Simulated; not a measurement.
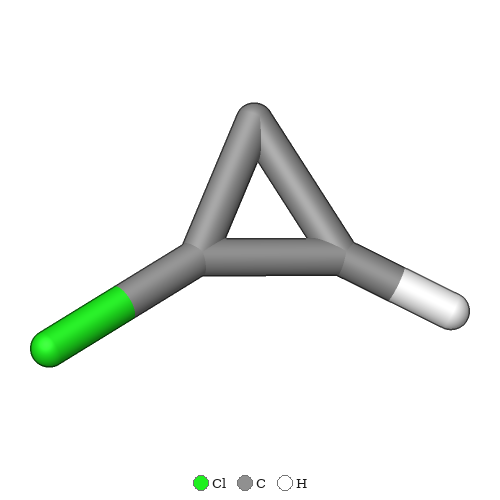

The computed structure is the end point of a PBE-D4/def2-SVP optimisation. No frequency run is at hand to confirm it as a minimum. Properties computed with RKS PBE-D4/def2-SVP.

What does the calculation give?

The species is C₃HCl.
- dipole moment: 3.00 D

Time and hardware: the run behind this (5 atoms in its input) took 5.5 s of wall time on 2 threads of Arm Neoverse V1. The host was shared, so the time is rough. The program was a development build.
